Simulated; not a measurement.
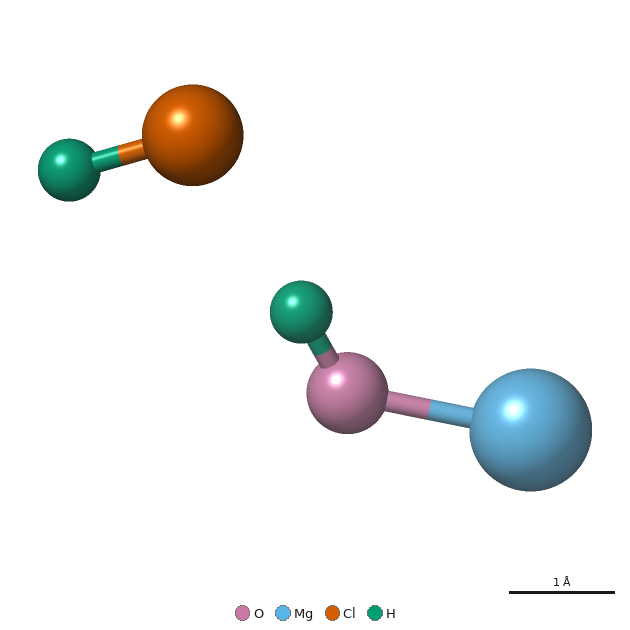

(Drawn from a calculation with the program.)

A ball-and-stick model of a molecule.

Charge +1, singlet.

**What is the molecular formula?**

ClH2MgO(+), 5 atoms: 1 chlorine, 2 hydrogen, 1 magnesium and 1 oxygen. Judged by distances it falls into 2 fragments: HMgO, HCl.

**How many bonds of each kind are drawn?**

1 Mg–O, 1 Cl–H, 1 O–H. Sticks follow a distance rule.

Cost: the run behind this (5 atoms in its input) took 32 s of wall time on 2 threads of Arm Neoverse V2. The host was shared, so the time is rough. The program was a development build.
